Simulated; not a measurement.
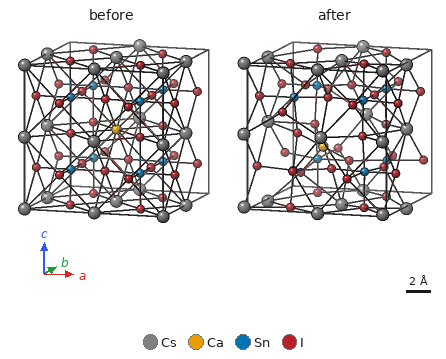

The structure of a defect cell of composition Cs7CaSn8I24 before (left) and after (right) a relaxation, at one scale.

A ball-and-stick model of the cell of the calculation (origin shifted), seen slightly off an axis.

The calculation used DFT, PBEsol, PAW, plane waves.

Input
```yaml
crystal:
  lattice:
    - [12.314462, 0.000000, 0.000000]
    - [0.000000, 12.314462, 0.000000]
    - [0.000000, 0.000000, 12.314462]
  atoms:
    - { symbol: Cs, position: [0.998257, 0.003320, 0.000902] }
    - { symbol: Cs, position: [0.997944, 0.001299, 0.500327] }
    - { symbol: Cs, position: [0.999215, 0.500039, 0.998918] }
    - { symbol: Cs, position: [0.999306, 0.498897, 0.500664] }
    - { symbol: Cs, position: [0.502429, 0.999313, 0.001501] }
    - { symbol: Cs, position: [0.499556, 0.999763, 0.498292] }
    - { symbol: Cs, position: [0.498384, 0.498673, 0.000336] }
    - { symbol: Ca, position: [0.499627, 0.498019, 0.499802], spin: 1 }
    - { symbol: Sn, position: [0.250740, 0.251364, 0.249440] }
    - { symbol: Sn, position: [0.249566, 0.250858, 0.751197] }
    - { symbol: Sn, position: [0.252537, 0.749502, 0.248447] }
    - { symbol: Sn, position: [0.248164, 0.750560, 0.749358] }
    - { symbol: Sn, position: [0.751373, 0.249905, 0.248789] }
    - { symbol: Sn, position: [0.750791, 0.249105, 0.748455] }
    - { symbol: Sn, position: [0.752399, 0.749636, 0.249408] }
    - { symbol: Sn, position: [0.750147, 0.750818, 0.749271] }
    - { symbol: I, position: [0.247234, 0.249235, 0.002110] }
    - { symbol: I, position: [0.250169, 0.251381, 0.499868] }
    - { symbol: I, position: [0.250146, 0.748978, 0.000447] }
    - { symbol: I, position: [0.248890, 0.749922, 0.497650] }
    - { symbol: I, position: [0.754289, 0.249293, 0.000213] }
    - { symbol: I, position: [0.751140, 0.248576, 0.499687] }
    - { symbol: I, position: [0.749110, 0.749309, 0.997807] }
    - { symbol: I, position: [0.751546, 0.748425, 0.498971] }
    - { symbol: I, position: [0.001838, 0.250161, 0.250801] }
    - { symbol: I, position: [0.999700, 0.251340, 0.748946] }
    - { symbol: I, position: [0.999845, 0.750181, 0.248395] }
    - { symbol: I, position: [0.999069, 0.752057, 0.749108] }
    - { symbol: I, position: [0.497326, 0.251731, 0.251308] }
    - { symbol: I, position: [0.500711, 0.248552, 0.751718] }
    - { symbol: I, position: [0.502735, 0.749030, 0.251595] }
    - { symbol: I, position: [0.502077, 0.750333, 0.751424] }
    - { symbol: I, position: [0.251458, 0.998682, 0.251203] }
    - { symbol: I, position: [0.250269, 0.998742, 0.748499] }
    - { symbol: I, position: [0.249796, 0.502945, 0.249368] }
    - { symbol: I, position: [0.250575, 0.497366, 0.752191] }
    - { symbol: I, position: [0.750894, 0.998099, 0.251033] }
    - { symbol: I, position: [0.747714, 0.999510, 0.751007] }
    - { symbol: I, position: [0.748831, 0.495925, 0.248667] }
    - { symbol: I, position: [0.753746, 0.497613, 0.751302] }
  symmetry: { detect: false }
kpoints:
  mp_grid: { grid: [1, 1, 1], shift: [0.25, 0.25, 0.25] }
hamiltonian:
  xc: pbesol
magnetization:
  spin_polarized: true
scf:
  occupations: { method: fermi_dirac, width: 0.01 }
relax:
  f_tol: 0.03
  max_steps: 80
  escape_saddle: false
  adjacent_minimum: "off"
output:
  forces: true
  eigenvalues: true
  populations: true
```

Command:
```bash
dft run in.yaml --threads 8 --pin off --max-ram 118750MiB --runs-dir r --events-out ev --progress --plain --backend cuda --devices 0, --max-vram 170GiB
```

**What changed between the two?**

Over 21 geometry steps the energy falls by 1.905 eV per cell of the calculation. The largest force component goes from 0.18 to 0.013 eV/Å. The forces were under the threshold at step 2 (counted from 0), but the run went on from there. The largest move is that of Ca8, 2.15 Å along [−1 0 −1]. Largest moves by element: Ca 2.15 Å, I 0.95 Å, Cs 0.50 Å, Sn 0.18 Å. The lattice vectors keep their values. Some distances before and after: Ca8–I40 4.403 → 6.547 Å, Ca8–I30 4.366 → 6.087 Å, Ca8–I32 4.388 → 5.964 Å, Ca8–I22 4.362 → 5.870 Å. Among the angles between lasting bonds that change: Sn9–I33–Sn11 179.0° → 142.9°, Sn9–I18–Sn10 179.9° → 145.6°, Sn11–I31–Sn15 178.8° → 149.6°. The run took 23 s on 1 × NVIDIA GB200 with 8 threads of Arm Neoverse-V2, peak memory 2.4 GiB.
